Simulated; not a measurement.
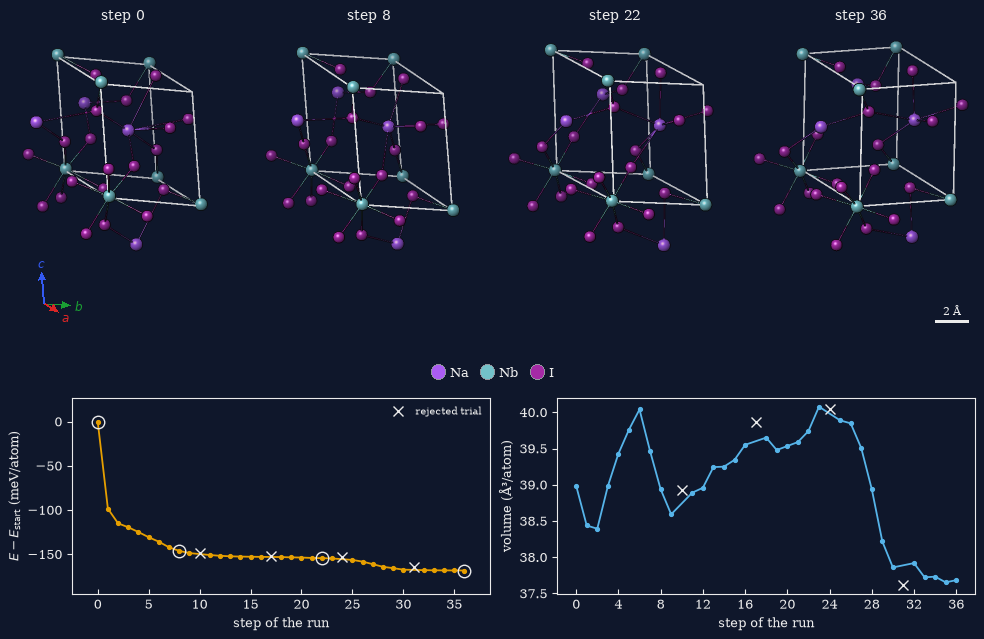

Frames of a relaxation of solid NaNbI$_{6}$ (built on the LaAlH6-166 type type), marked on the history of the run. A ball-and-stick model of the cell of the calculation, reduced to other axes, seen slightly off an axis. Lengths and directions refer to the drawn axes.

Case: shaken.

Method: DFT, PBEsol, plane waves, PAW. Settings: plane-wave cutoff 420 eV; k-point mesh 4 × 4 × 4; occupations fermi dirac; smearing width 0.05 eV; no spin polarisation; cell and atoms relaxed; force threshold 0.01 eV/Å; at most 120 steps.

**Describe the path.**

The run was cut off at its time limit before the relaxation converged, so the last structure is only a point on the way. The Na atom moves most relative to the cell: 2.29 Å roughly along +b. Largest moves by element: Na 2.29 Å, I 1.71 Å, Nb 0.31 Å. The volume changes by −3.3 %, with a 6.822 → 7.064 Å (+3.6 %), b 6.881 → 6.360 Å (−7.6 %), c 7.037 → 7.163 Å (+1.8 %), α 100.9° → 84.4°, β 100.3° → 108.7°, γ 99.8° → 85.8°. Some distances before and after: I–I 3.328 → 5.780 Å, I–Na 3.631 → 5.566 Å, I–I 3.236 → 4.756 Å, I–Na 4.055 → 2.991 Å. Bonds break, among them: I–Na (3.63 → 5.57 Å). Bond angles that change, for instance: Na–I–Nb 96.5° → 79.3°, I–Na–I 65.0° → 78.3°, I–Na–I 84.3° → 71.6°. The space group stays P1 (No. 1). After 32 accepted moves (36 points after the start) the energy has fallen by 168 meV per atom. The largest force component goes from 1.2 to 0.023 eV/Å. Pressure: −0.48 GPa at the start and −0.03 GPa at the end. The line search rejected the trial steps at points 10, 17, 24, 31 of the run. The run took 15 min on 4 threads of Arm Neoverse V1, with other jobs on the host, peak memory 1.1 GiB. From step 0 to 8: the Na atom moves most (0.77 Å), volume −0.1 %, energy −146 meV per atom. From step 8 to 22: the Na atom moves most (1.14 Å), volume +2.1 %, energy −8.3 meV per atom. From step 22 to 36: Na and I atoms move most (0.59 Å), volume −5.2 %, energy −13.9 meV per atom.

```json
{"step": "0", "E − E(0), meV/atom": "0.00", "largest force component, eV/Å": "1.2191", "pressure, GPa": "-0.48", "volume, Å³/atom": "38.986", "note": ""}
{"step": "1", "E − E(0), meV/atom": "-98.54", "largest force component, eV/Å": "0.4699", "pressure, GPa": "0.12", "volume, Å³/atom": "38.438", "note": ""}
{"step": "2", "E − E(0), meV/atom": "-115.05", "largest force component, eV/Å": "0.1846", "pressure, GPa": "0.44", "volume, Å³/atom": "38.394", "note": ""}
{"step": "3", "E − E(0), meV/atom": "-119.53", "largest force component, eV/Å": "0.1512", "pressure, GPa": "-0.03", "volume, Å³/atom": "38.980", "note": ""}
{"step": "4", "E − E(0), meV/atom": "-124.92", "largest force component, eV/Å": "0.1567", "pressure, GPa": "-0.06", "volume, Å³/atom": "39.429", "note": ""}
{"step": "5", "E − E(0), meV/atom": "-130.76", "largest force component, eV/Å": "0.1942", "pressure, GPa": "-0.01", "volume, Å³/atom": "39.761", "note": ""}
{"step": "6", "E − E(0), meV/atom": "-135.83", "largest force component, eV/Å": "0.2583", "pressure, GPa": "0.05", "volume, Å³/atom": "40.040", "note": ""}
{"step": "7", "E − E(0), meV/atom": "-142.17", "largest force component, eV/Å": "0.0648", "pressure, GPa": "0.00", "volume, Å³/atom": "39.465", "note": ""}
{"step": "8", "E − E(0), meV/atom": "-146.19", "largest force component, eV/Å": "0.2083", "pressure, GPa": "0.02", "volume, Å³/atom": "38.940", "note": ""}
{"step": "9", "E − E(0), meV/atom": "-148.69", "largest force component, eV/Å": "0.2938", "pressure, GPa": "0.04", "volume, Å³/atom": "38.592", "note": ""}
{"step": "10", "E − E(0), meV/atom": "-148.26", "largest force component, eV/Å": "0.2001", "pressure, GPa": "0.04", "volume, Å³/atom": "38.930", "note": "rejected"}
{"step": "11", "E − E(0), meV/atom": "-150.88", "largest force component, eV/Å": "0.1118", "pressure, GPa": "0.07", "volume, Å³/atom": "38.891", "note": ""}
{"step": "13", "E − E(0), meV/atom": "-152.34", "largest force component, eV/Å": "0.0958", "pressure, GPa": "-0.01", "volume, Å³/atom": "39.244", "note": ""}
{"step": "14", "E − E(0), meV/atom": "-152.65", "largest force component, eV/Å": "0.0863", "pressure, GPa": "0.04", "volume, Å³/atom": "39.250", "note": ""}
{"step": "15", "E − E(0), meV/atom": "-152.84", "largest force component, eV/Å": "0.0544", "pressure, GPa": "0.02", "volume, Å³/atom": "39.344", "note": ""}
{"step": "17", "E − E(0), meV/atom": "-152.36", "largest force component, eV/Å": "0.0990", "pressure, GPa": "0.02", "volume, Å³/atom": "39.864", "note": "rejected"}
{"step": "18", "E − E(0), meV/atom": "-153.21", "largest force component, eV/Å": "0.0261", "pressure, GPa": "-0.01", "volume, Å³/atom": "39.651", "note": ""}
{"step": "20", "E − E(0), meV/atom": "-153.74", "largest force component, eV/Å": "0.0743", "pressure, GPa": "0.04", "volume, Å³/atom": "39.535", "note": ""}
{"step": "21", "E − E(0), meV/atom": "-154.19", "largest force component, eV/Å": "0.0841", "pressure, GPa": "-0.02", "volume, Å³/atom": "39.589", "note": ""}
{"step": "22", "E − E(0), meV/atom": "-154.47", "largest force component, eV/Å": "0.1145", "pressure, GPa": "-0.18", "volume, Å³/atom": "39.742", "note": ""}
{"step": "24", "E − E(0), meV/atom": "-152.74", "largest force component, eV/Å": "0.2292", "pressure, GPa": "0.14", "volume, Å³/atom": "40.042", "note": "rejected"}
{"step": "25", "E − E(0), meV/atom": "-156.47", "largest force component, eV/Å": "0.0483", "pressure, GPa": "-0.02", "volume, Å³/atom": "39.889", "note": ""}
{"step": "26", "E − E(0), meV/atom": "-158.35", "largest force component, eV/Å": "0.0354", "pressure, GPa": "-0.03", "volume, Å³/atom": "39.848", "note": ""}
{"step": "28", "E − E(0), meV/atom": "-164.25", "largest force component, eV/Å": "0.0539", "pressure, GPa": "-0.08", "volume, Å³/atom": "38.940", "note": ""}
{"step": "29", "E − E(0), meV/atom": "-165.72", "largest force component, eV/Å": "0.0763", "pressure, GPa": "-0.03", "volume, Å³/atom": "38.218", "note": ""}
{"step": "31", "E − E(0), meV/atom": "-164.92", "largest force component, eV/Å": "0.1734", "pressure, GPa": "0.02", "volume, Å³/atom": "37.612", "note": "rejected"}
{"step": "32", "E − E(0), meV/atom": "-168.00", "largest force component, eV/Å": "0.0577", "pressure, GPa": "0.06", "volume, Å³/atom": "37.919", "note": ""}
{"step": "33", "E − E(0), meV/atom": "-168.19", "largest force component, eV/Å": "0.0290", "pressure, GPa": "-0.05", "volume, Å³/atom": "37.723", "note": ""}
{"step": "35", "E − E(0), meV/atom": "-168.32", "largest force component, eV/Å": "0.0368", "pressure, GPa": "0.01", "volume, Å³/atom": "37.654", "note": ""}
{"step": "36", "E − E(0), meV/atom": "-168.40", "largest force component, eV/Å": "0.0230", "pressure, GPa": "-0.03", "volume, Å³/atom": "37.684", "note": ""}
```
